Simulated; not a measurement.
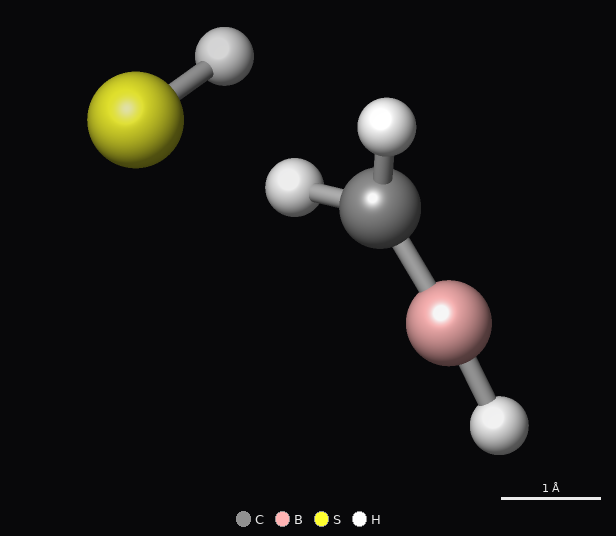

The structure as it stands in the input.

The calculation was set up as follows.

```yaml
crystal:
  periodic: [false, false, false]
  atoms:
    - {symbol: C, position_ang: [0.428796, -0.099722, 0.745743]}
    - {symbol: B, position_ang: [1.608371, -0.527444, 0.171531]}
    - {symbol: S, position_ang: [-2.397033, 0.118606, -0.987779]}
    - {symbol: H, position_ang: [-2.071365, 1.405340, -1.304282]}
    - {symbol: H, position_ang: [-0.511399, -0.076446, 0.042363]}
    - {symbol: H, position_ang: [0.149432, 0.238262, 1.750718]}
    - {symbol: H, position_ang: [2.549209, -0.914356, -0.457568]}
basis:
  gaussian: {orbitals: def2-TZVPD}
total_charge: -1
hamiltonian: {xc: pbe0, dispersion: d4}
relax: {f_tol: 0.005, max_steps: 200}
```

Command:

```sh
dft run in.yaml --threads 2 --pin off --events-out ev --progress --plain --max-ram 4352MiB
```

Output (its end):

```
mean field -12607.52421495 eV, -463.3179692125 hartree, gradient 4.6e-5 eV, S^2 0.000000; 1 other end points of the search recorded, 0 dependent functions left out
the calculation of the forces begins
reference -12607.52425664 eV, -463.3179707445 hartree; 16, 16 occupied and 140, 140 virtual orbitals, 858 factors
Total energy: -12607.61690387 eV, -463.3213754675 hartree
Atom 0 at     0.440826    -0.104487     0.768543 Å, force     0.001712    -0.001293    -0.001972 eV/Å
Atom 1 at     1.587534    -0.527941     0.160780 Å, force    -0.000832     0.000197     0.000213 eV/Å
Atom 2 at    -2.439119     0.130675    -1.066874 Å, force    -0.000648    -0.000556     0.000016 eV/Å
Atom 3 at    -2.112937     1.405254    -1.346490 Å, force     0.000149     0.000415    -0.000145 eV/Å
Atom 4 at    -0.484917    -0.064709     0.107348 Å, force     0.001259     0.000380     0.000007 eV/Å
Atom 5 at     0.238249     0.208167     1.784200 Å, force    -0.000973     0.000655     0.001799 eV/Å
Atom 6 at     2.526376    -0.902720    -0.446782 Å, force    -0.000666     0.000201     0.000082 eV/Å
Dipole moment:     0.989339    -0.041752     0.401978 e Å
```

Time and hardware: the PBE0-D4/def2-TZVPD run behind this (7 atoms in its input) took 20 s of wall time on 2 threads of Arm Neoverse V1. The host was shared, and the program was a development build.
